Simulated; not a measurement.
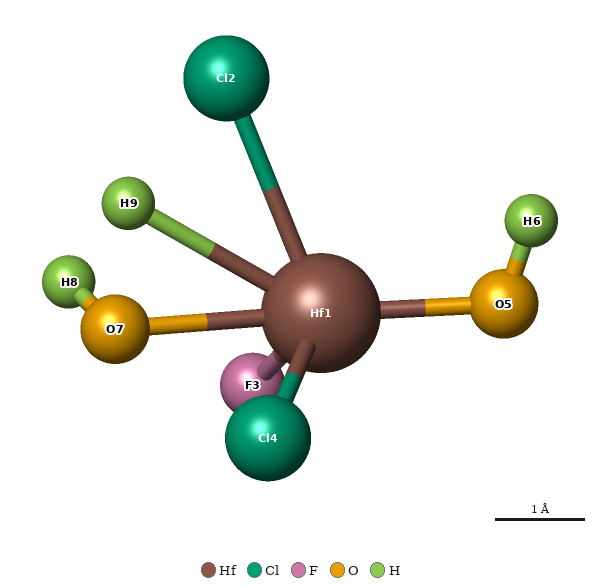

The starting structure (ball-and-stick view, seen on its broad side; atoms are numbered from 1 in the order of the input). Sticks mark near contacts. Bond lengths as drawn: Cl–Hf 2.52 to 2.87 Å, F–Hf 1.98 Å, Hf–O 2.07 to 2.37 Å, H–Hf 2.55 Å and H–O 1.01 Å.

Geometry relaxation of HfH$_{3}$Cl$_{2}$O$_{2}$F

System: HfH$_{3}$Cl$_{2}$O$_{2}$F.
Method: RKS B3LYP-D4/def2-SVP.

The input holds or restrains some coordinates. It belongs to a series of runs on one base structure; here: pulled along the bonds that form and break, towards end A. Figures and captions count atoms from 1; the log counts them from 0 in places.

## Input
```yaml
crystal:
  periodic: [false, false, false]
  atoms:
    - { symbol: Hf, position_ang: [0.0, 0.0, 0.0] }
    - { symbol: Cl, position_ang: [0.0, 0.0, 2.87] }
    - { symbol: F, position_ang: [1.8671, 0.0, -0.6593] }
    - { symbol: Cl, position_ang: [-1.1869, 2.0563, -0.8392] }
    - { symbol: O, position_ang: [-0.975, -1.6891, -0.6893] }
    - { symbol: H, position_ang: [-1.4296, -2.1548, 0.0831] }
    - { symbol: O, position_ang: [0.8885, 2.0662, 0.7473] }
    - { symbol: H, position_ang: [1.6795, 1.8943, 1.3513] }
    - { symbol: H, position_ang: [0.6212, 1.4447, 2.002] }
basis:
  gaussian: { orbitals: def2-SVP }
hamiltonian:
  xc: b3lyp
  dispersion: d4
relax:
  f_tol: 0.15
  max_steps: 25
  restrain:
    - { distance: [0, 6], at: 3.27, k: 30.0 }
    - { distance: [8, 1], at: 2.57, k: 30.0 }
    - { distance: [0, 1], at: 2.52, k: 30.0 }
    - { distance: [8, 6], at: 1.01, k: 30.0 }
output:
  orbitals: {}
```

Hardware: 4 threads of Intel Xeon @ 2.50GHz (Skylake/Cascade Lake), 12 GiB of memory available, shared host.

Run as:
```bash
dft run input.yaml --threads 4 --pin off --max-ram 5120MiB --backend cpu --events-out ev --progress --plain --runs-dir out
```

## Output
```
The last accepted step is kept in [file] (removed where the run ends without a failure and the disk answers)
Engine: dft, x86_64-unknown-linux-gnu
Functional definition: B3LYP
  parameter a0 = 0.2
  parameter ax = 0.72
  parameter ac = 0.81
  exchange = (1 - a0 - ax)*slater_x + ax*b88_x + a0*exact_x
  correlation = (1 - ac)*vwn_rpa_c + ac*lyp_c
1268 factors; integrals over basis functions are off by at most 5.2e-4 eV
mean field evaluation 1: about -33191.2197 eV, gradient 8.5e1 eV
mean field evaluation 2: about -32964.1632 eV, gradient 3.1e2 eV
mean field evaluation 4: about -33204.8389 eV, gradient 1.1e1 eV
mean field evaluation 8: about -33205.1755 eV, gradient 1.8e-1 eV
mean field evaluation 16: about -33205.2164 eV, gradient 1.4e-4 eV
mean field -33205.21637059 eV, -1220.2691943151 hartree, gradient 7.6e-5 eV, S^2 0.000000; 0 other end points of the search recorded, 0 dependent functions left out
the calculation of the forces begins
reference -33205.21670672 eV, -1220.2692066677 hartree; 37, 37 occupied and 88, 88 virtual orbitals, 1268 factors
relax step   1: F+E_penalty+E_count = -33205.56724822 eV  Δ(F+E_penalty+E_count) = +0.000e0 eV  max|allowed force component| = 5.233e0 eV/Å  E_restraint = 25.55644364 eV  max|allowed force component, restraints' pulls added| = 2.482e1 eV/Å  Δτ_max = 0.0000 Å  (31 SCF iters, accepted)
  distance Hf 0 - O 6 = 2.3700 Å
  distance H 8 - Cl 1 = 1.7962 Å
  distance Hf 0 - Cl 1 = 2.8700 Å
  distance H 8 - O 6 = 1.4255 Å
these checks for a lower state are left out or cut short: starts, cluster_reference, orbital_swaps, neighbouring_geometries, increment
1268 factors; integrals over basis functions are off by at most 5.7e-4 eV
mean field -33205.75101785 eV, -1220.2888422396 hartree, gradient 1.4e-5 eV, S^2 0.000000; 0 other end points of the search recorded, 0 dependent functions left out
[... from here on the field's lines of each further geometry are left out, up to the last ...]
relax step   2: F+E_penalty+E_count = -33206.09096244 eV  Δ(F+E_penalty+E_count) = -5.237e-1 eV  max|allowed force component| = 4.890e0 eV/Å  E_restraint = 10.92798608 eV  max|allowed force component, restraints' pulls added| = 1.721e1 eV/Å  Δτ_max = 0.1949 Å  (37 SCF iters, accepted)
relax step   3: F+E_penalty+E_count = -33206.90264560 eV  Δ(F+E_penalty+E_count) = -8.117e-1 eV  max|allowed force component| = 5.542e0 eV/Å  E_restraint = 3.15415906 eV  max|allowed force component, restraints' pulls added| = 7.277e0 eV/Å  Δτ_max = 0.1945 Å  (37 SCF iters, accepted)
relax step   4: F+E_penalty+E_count = -33207.89941479 eV  Δ(F+E_penalty+E_count) = -9.968e-1 eV  max|allowed force component| = 4.019e0 eV/Å  E_restraint = 0.56275567 eV  max|allowed force component, restraints' pulls added| = 3.422e0 eV/Å  Δτ_max = 0.1948 Å  (38 SCF iters, accepted)
relax step   5: F+E_penalty+E_count = -33208.64355051 eV  Δ(F+E_penalty+E_count) = -7.441e-1 eV  max|allowed force component| = 2.011e0 eV/Å  E_restraint = 0.04358903 eV  max|allowed force component, restraints' pulls added| = 1.281e0 eV/Å  Δτ_max = 0.1945 Å  (36 SCF iters, accepted)
relax step   6: F+E_penalty+E_count = -33208.85609915 eV  Δ(F+E_penalty+E_count) = -2.125e-1 eV  max|allowed force component| = 1.401e0 eV/Å  E_restraint = 0.03394367 eV  max|allowed force component, restraints' pulls added| = 8.738e-1 eV/Å  Δτ_max = 0.1999 Å  (37 SCF iters, accepted)
relax step   7: F+E_penalty+E_count = -33208.94906444 eV  Δ(F+E_penalty+E_count) = -9.297e-2 eV  max|allowed force component| = 1.288e0 eV/Å  E_restraint = 0.03312945 eV  max|allowed force component, restraints' pulls added| = 1.048e0 eV/Å  Δτ_max = 0.1940 Å  (30 SCF iters, accepted)
relax step   8: F+E_penalty+E_count = -33209.04513889 eV  Δ(F+E_penalty+E_count) = -9.607e-2 eV  max|allowed force component| = 1.230e0 eV/Å  E_restraint = 0.02830986 eV  max|allowed force component, restraints' pulls added| = 6.009e-1 eV/Å  Δτ_max = 0.1815 Å  (31 SCF iters, accepted)
relax step   9: F+E_penalty+E_count = -33209.05574260 eV  Δ(F+E_penalty+E_count) = -1.060e-2 eV  max|allowed force component| = 1.217e0 eV/Å  E_restraint = 0.02653096 eV  max|allowed force component, restraints' pulls added| = 9.616e-1 eV/Å  Δτ_max = 0.1357 Å  (29 SCF iters, accepted)
relax step  10: F+E_penalty+E_count = -33209.12250280 eV  Δ(F+E_penalty+E_count) = -6.676e-2 eV  max|allowed force component| = 1.516e0 eV/Å  E_restraint = 0.03174471 eV  max|allowed force component, restraints' pulls added| = 8.981e-1 eV/Å  Δτ_max = 0.2000 Å  (37 SCF iters, accepted)
relax step  11: F+E_penalty+E_count = -33209.15476764 eV  Δ(F+E_penalty+E_count) = -3.226e-2 eV  max|allowed force component| = 1.232e0 eV/Å  E_restraint = 0.03231625 eV  max|allowed force component, restraints' pulls added| = 3.691e-1 eV/Å  Δτ_max = 0.1997 Å  (30 SCF iters, accepted)
the calculation of the forces begins
reference -33208.83387086 eV, -1220.4021349981 hartree; 37, 37 occupied and 88, 88 virtual orbitals, 1269 factors
relax step  12: F+E_penalty+E_count = -33209.15820191 eV  Δ(F+E_penalty+E_count) = -3.434e-3 eV  max|allowed force component| = 1.202e0 eV/Å  E_restraint = 0.03112456 eV  max|allowed force component, restraints' pulls added| = 8.568e-2 eV/Å  Δτ_max = 0.0510 Å  (32 SCF iters, accepted)
```

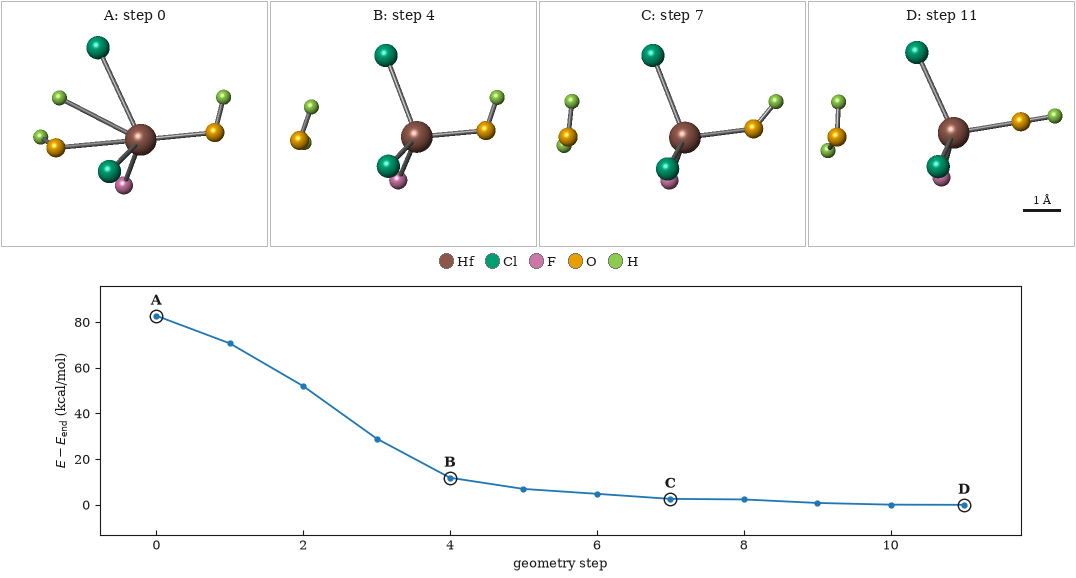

Frames of the restrained relaxation (ball-and-stick view, seen at a tilt) above the curves, on which the letters mark them (the first geometry is step 0 here and step 1 in the log).

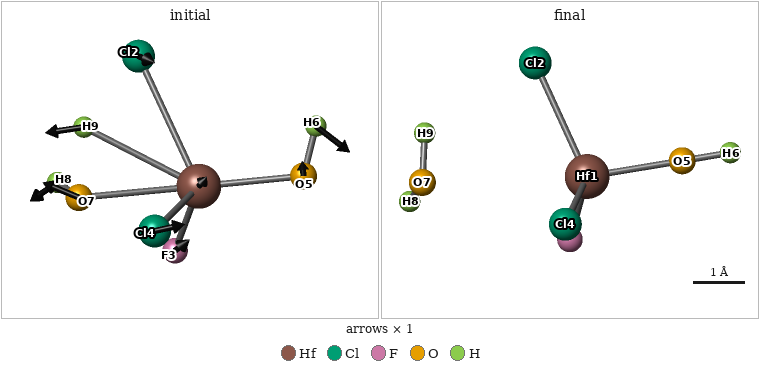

Before (left) and after (right) the restrained relaxation, at one scale (ball-and-stick view, seen at a tilt). The black arrows give the displacements, at true length. Over 11 geometry steps the energy falls by 82.8 kcal/mol. The largest force component goes from 5.2 to 1.2 eV/Å. The largest move after the best rigid fit is that of H6, 0.85 Å. Largest moves by element: H 0.85 Å, O 0.83 Å, Cl 0.62 Å, F 0.41 Å, Hf 0.29 Å. Among the contacts that change: Hf1–O7 2.370 → 3.253 Å, Hf1–H9 2.546 → 3.336 Å, O7–H9 1.425 → 0.986 Å, Hf1–Cl2 2.870 → 2.485 Å. New bonds form: O7–H9 (1.43 → 0.99 Å). Bonds break: Hf1–O7 (2.37 → 3.25 Å). Among the angles that change: Hf1–O5–H6 109.5° → 178.5°, Cl2–Hf1–Cl4 109.5° → 115.1°, Cl2–Hf1–O5 109.5° → 104.8°. (Atoms are counted from 1 in the order of the input.)

```
  distance Hf 0 - O 6 = 3.2529 Å
  distance H 8 - Cl 1 = 2.5716 Å
  distance Hf 0 - Cl 1 = 2.4851 Å
  distance H 8 - O 6 = 0.9863 Å
1269 factors; integrals over basis functions are off by at most 8.4e-4 eV
mean field -33208.83352753 eV, -1220.4021223807 hartree, gradient 1.1e-5 eV, S^2 0.000000; 1 other end points of the search recorded, 0 dependent functions left out
the calculation of the forces begins
reference -33208.83387086 eV, -1220.4021349981 hartree; 37, 37 occupied and 88, 88 virtual orbitals, 1269 factors
Total energy: -33209.15854525 eV, -1220.4140665617 hartree
Atom 0 at    -0.253644    -0.124050     0.084107 Å, force     0.292218     0.441032     1.201826 eV/Å
Atom 1 at    -0.340276    -0.046164     2.566450 Å, force     0.011717    -0.072336    -1.021146 eV/Å
Atom 2 at     1.532611    -0.223393    -0.597344 Å, force    -0.076395    -0.003247     0.035242 eV/Å
Atom 3 at    -1.540212     1.520047    -1.016369 Å, force    -0.006408    -0.000842    -0.000069 eV/Å
Atom 4 at    -1.049398    -1.779517    -0.374847 Å, force    -0.009813    -0.007549     0.008276 eV/Å
Atom 5 at    -1.475016    -2.606229    -0.609120 Å, force     0.008648     0.008820    -0.012856 eV/Å
Atom 6 at     1.288351     2.455107     1.329743 Å, force    -0.404241    -0.666404     0.459115 eV/Å
Atom 7 at     2.247097     2.336941     1.269548 Å, force    -0.001348    -0.004792    -0.011920 eV/Å
Atom 8 at     1.055286     2.084858     2.213731 Å, force     0.185622     0.305318    -0.658468 eV/Å
Dipole moment:     0.116104    -0.467551     0.033454 e Å
```

## Trajectory as extended XYZ (Å, eV, eV/Å), 12 frames, from step=1 to step=12
```
9
Properties=species:S:1:pos:R:3:forces:R:3 step=1 energy=-33205.56725
Hf    0.0000    0.0000    0.0000    0.8543   2.1238  -0.7324
Cl    0.0000    0.0000    2.8700    0.2235   0.3194  -2.0542
F     1.8671    0.0000   -0.6593   -1.9859  -0.7278   0.3851
Cl   -1.1869    2.0563   -0.8392   -0.1298  -2.1123  -0.1750
O    -0.9750   -1.6891   -0.6893    0.4249   1.2332   2.7150
H    -1.4296   -2.1548    0.0831    0.4996   0.4175  -1.5646
O     0.8885    2.0662    0.7473    0.7398  -2.9082   5.2334
H     1.6795    1.8943    1.3513    0.4916   0.9365  -1.9029
H     0.6212    1.4447    2.0020   -1.1179   0.7179  -1.9043
9
Properties=species:S:1:pos:R:3:forces:R:3 step=2 energy=-33206.09096
Hf   -0.0500   -0.1252    0.0273    1.9406   4.0942   0.1783
Cl   -0.0502   -0.1190    2.8241    0.0239  -0.1096  -2.4464
F     1.8376   -0.0097   -0.6522   -2.3929  -0.7786   0.6907
Cl   -1.1859    2.0285   -0.8387    0.1857  -2.4568   0.2127
O    -0.9747   -1.6874   -0.6738   -0.1553  -0.0605   1.4627
H    -1.4293   -2.1558    0.0739    0.0974  -0.0430  -1.0165
O     0.9336    2.1972    0.8713   -0.9364  -3.7067   4.8899
H     1.7161    1.8994    1.3538    2.6782   0.9130  -1.2726
H     0.6676    1.5896    1.8802   -1.4413   2.1481  -2.6988
9
Properties=species:S:1:pos:R:3:forces:R:3 step=3 energy=-33206.90265
Hf   -0.0853   -0.2181    0.0618    2.6934   5.5424   0.7419
Cl   -0.0988   -0.2441    2.7379   -0.0433  -0.1823  -2.4172
F     1.7953   -0.0242   -0.6374   -2.3458  -0.8211   0.8114
Cl   -1.1787    1.9812   -0.8297    0.3262  -2.5330   0.4583
O    -0.9823   -1.7005   -0.6644   -0.6644  -1.1861   0.2001
H    -1.4352   -2.1647    0.0646   -0.3343  -0.5279  -0.4677
O     0.9761    2.3100    0.9973   -0.1231  -2.4774   2.4478
H     1.7838    1.9133    1.3373    2.7284   0.8217  -1.4056
H     0.6899    1.7648    1.7985   -2.2372   1.3637  -0.3691
9
Properties=species:S:1:pos:R:3:forces:R:3 step=4 energy=-33207.89941
Hf   -0.0994   -0.2249    0.0635    1.4736   4.0189   0.5738
Cl   -0.1295   -0.3384    2.6176   -0.0269  -0.0247  -1.8651
F     1.7344   -0.0561   -0.6139   -1.3398  -0.5757   0.4990
Cl   -1.1669    1.8844   -0.8110    0.2823  -1.9871   0.4431
O    -0.9967   -1.7318   -0.6599   -0.2804  -0.6351   0.1001
H    -1.4571   -2.1940    0.0566   -0.4113  -0.6075  -0.2323
O     1.0553    2.4490    1.1084    0.9785  -2.0348   0.9918
H     1.8665    1.9295    1.3008    0.9623   1.0790  -1.0946
H     0.6582    1.8998    1.8039   -1.6382   0.7671   0.5841
9
Properties=species:S:1:pos:R:3:forces:R:3 step=5 energy=-33208.64355
Hf   -0.1412   -0.1655   -0.0154    1.1743  -0.0252   1.6221
Cl   -0.1409   -0.3542    2.4629   -0.0917   0.1249  -1.1627
F     1.6745   -0.1168   -0.6085   -0.0399  -0.1756  -0.0867
Cl   -1.2053    1.6998   -0.8042   -0.8381   0.7386  -0.5398
O    -1.0072   -1.7670   -0.6508   -0.1248  -0.0553   0.2739
H    -1.4950   -2.2490    0.0348   -0.1793  -0.3747  -0.2845
O     1.1693    2.5422    1.2256    0.4560  -2.0108   0.8264
H     1.9714    1.9645    1.3146   -0.3372   0.9727  -0.4005
H     0.6392    2.0636    1.9070   -0.0194   0.8054  -0.2483
9
Properties=species:S:1:pos:R:3:forces:R:3 step=6 energy=-33208.85610
Hf   -0.2123   -0.1513    0.0004    0.7794   0.4460   1.4005
Cl   -0.2674   -0.2342    2.4820   -0.0618  -0.0257  -1.1437
F     1.6088   -0.0780   -0.5668   -0.0181  -0.1881  -0.0772
Cl   -1.3384    1.6914   -0.8553   -0.4682   0.2341  -0.2995
O    -0.9817   -1.7948   -0.6598   -0.2041  -0.1147   0.5222
H    -1.4514   -2.4121   -0.0724    0.0259  -0.0811  -0.4354
O     1.2367    2.4961    1.2339    0.0405  -1.3712   0.8186
H     2.0894    2.0141    1.2935   -0.2631   0.4922  -0.2771
H     0.7812    2.0865    2.0103    0.1694   0.6084  -0.5085
9
Properties=species:S:1:pos:R:3:forces:R:3 step=7 energy=-33208.94906
Hf   -0.2254   -0.1354   -0.0027    0.2336   0.6607   1.1829
Cl   -0.3199   -0.1508    2.4808   -0.0424  -0.1332  -1.1496
F     1.5965   -0.1041   -0.5738   -0.0193  -0.1024  -0.0475
Cl   -1.4362    1.6666   -0.9349   -0.0621  -0.2086  -0.0432
O    -0.9730   -1.7989   -0.6412   -0.5589  -0.6524   1.0113
H    -1.4555   -2.5122   -0.1500    0.5437   0.7476  -0.8258
O     1.2464    2.4758    1.2870   -0.0632  -1.2881   1.1165
H     2.1321    2.0534    1.2412   -0.4912   0.3847  -0.0286
H     0.8997    2.1230    2.1594    0.4597   0.5917  -1.2161
9
Properties=species:S:1:pos:R:3:forces:R:3 step=8 energy=-33209.04514
Hf   -0.2388   -0.0812   -0.0424    0.3236   0.1588   1.2301
Cl   -0.3439   -0.1534    2.4375   -0.0270   0.0100  -1.0805
F     1.5741   -0.1113   -0.6506   -0.0893  -0.0274  -0.0420
Cl   -1.5524    1.5963   -1.0552   -0.0367  -0.0216  -0.0244
O    -0.9721   -1.7827   -0.5659   -0.2618  -0.1898   0.5792
H    -1.4500   -2.5150   -0.1297    0.2978   0.4052  -0.4702
O     1.2978    2.4444    1.3330   -0.1601  -0.9877   0.7571
H     2.2270    2.1362    1.3582   -0.4762   0.2051  -0.0542
H     0.9231    2.0845    2.1811    0.4297   0.4474  -0.8951
9
Properties=species:S:1:pos:R:3:forces:R:3 step=9 energy=-33209.05574
Hf   -0.1751   -0.0889   -0.0254   -0.0415   0.1584   1.0680
Cl   -0.3193   -0.1431    2.4589    0.0374  -0.0199  -1.0828
F     1.6168   -0.1825   -0.7028   -0.1468   0.0533   0.0624
Cl   -1.5587    1.5033   -1.1052    0.1385  -0.0424   0.0918
O    -0.9765   -1.7585   -0.5253   -0.1523  -0.1385   0.4690
H    -1.5558   -2.4718   -0.2029    0.3275   0.3640  -0.3232
O     1.2371    2.4667    1.3975    0.5256  -1.2165   0.6704
H     2.1996    2.2526    1.3040   -0.9616   0.2878   0.0985
H     0.9967    2.0398    2.2671    0.2734   0.5538  -1.0542
9
Properties=species:S:1:pos:R:3:forces:R:3 step=10 energy=-33209.12250
Hf   -0.2204   -0.1251    0.0088    0.6274   1.2173   1.5159
Cl   -0.3365   -0.1179    2.4917    0.0160  -0.0172  -1.0162
F     1.5699   -0.1891   -0.6596   -0.0030  -0.0480  -0.0347
Cl   -1.5470    1.5159   -1.0537   -0.0203  -0.0125  -0.0067
O    -0.9785   -1.7779   -0.4333   -0.5512  -0.8981  -0.1181
H    -1.5667   -2.5404   -0.3904    0.1605   0.1139  -0.1188
O     1.2830    2.4302    1.3454   -0.6084  -0.6077   0.4096
H     2.2455    2.3681    1.3410    0.1493  -0.0406  -0.0118
H     1.0155    2.0538    2.2159    0.2296   0.2928  -0.6191
9
Properties=species:S:1:pos:R:3:forces:R:3 step=11 energy=-33209.15477
Hf   -0.2410   -0.1111    0.0622   -0.0651   0.1856   1.2315
Cl   -0.3608   -0.0500    2.5436    0.0510  -0.0515  -1.0289
F     1.5437   -0.2015   -0.6120    0.0529  -0.0047  -0.0126
Cl   -1.5491    1.5232   -1.0329    0.0324  -0.0254   0.0118
O    -1.0383   -1.7818   -0.3780    0.1917   0.3691   0.0768
H    -1.4841   -2.6084   -0.5590   -0.0497  -0.1046  -0.0481
O     1.2856    2.4553    1.3522   -0.3694  -0.6624   0.3390
H     2.2413    2.3288    1.2612   -0.0196   0.0009   0.0224
H     1.0675    2.0630    2.2286    0.1758   0.2930  -0.5918
9
Properties=species:S:1:pos:R:3:forces:R:3 step=12 energy=-33209.15820
Hf   -0.2536   -0.1240    0.0841    0.2922   0.4410   1.2018
Cl   -0.3403   -0.0462    2.5665    0.0117  -0.0723  -1.0211
F     1.5326   -0.2234   -0.5973   -0.0764  -0.0032   0.0352
Cl   -1.5402    1.5200   -1.0164   -0.0064  -0.0008  -0.0001
O    -1.0494   -1.7795   -0.3748   -0.0098  -0.0075   0.0083
H    -1.4750   -2.6062   -0.6091    0.0086   0.0088  -0.0129
O     1.2884    2.4551    1.3297   -0.4042  -0.6664   0.4591
H     2.2471    2.3369    1.2695   -0.0013  -0.0048  -0.0119
H     1.0553    2.0849    2.2137    0.1856   0.3053  -0.6585
```

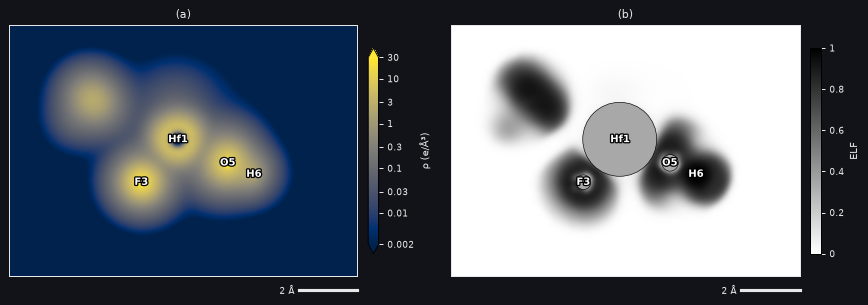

(a) total electron density; (b) electron localisation function on the plane of atoms F3, Hf1 and O5. Grey discs, where drawn, cover atomic cores. The section cuts through Hf, F, O and H sites. O–H (0.96 Å): ρ at the midpoint is about 3.7 e/Å³, with its minimum of 2.3 e/Å³ about 0.8 Å from O; the ELF climbs to about 1 towards the hydrogen, as it does in any bond to H; a covalent bond by its length.

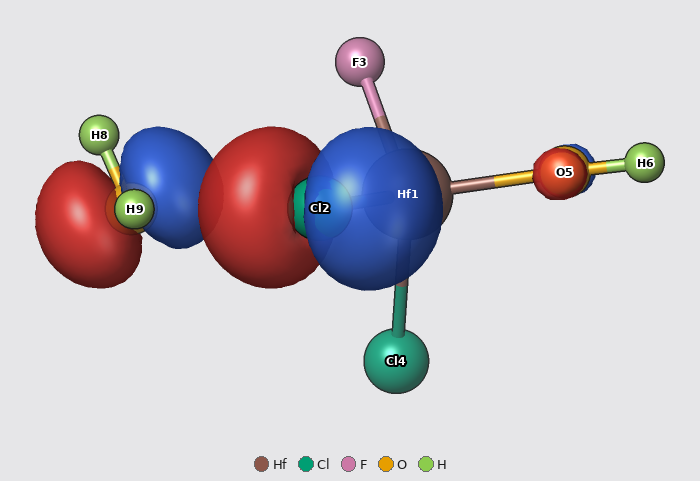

One frontier orbital at ±0.15 Å⁻³ᐟ² (blue and red are the two phases), seen from the side. The HOMO, at −8.54 eV.

## Key numbers

```tsv
quantity	value
outcome	converged under the restraints of the input
total energy	−33209.1585 eV
mean-field energy	−33208.8339 eV
largest force (length of the vector) at the end, held atoms and coordinates included	1.313 eV/Å
wall time	70 s (CPU time 3.5 min)
peak memory	0.36 GiB
```
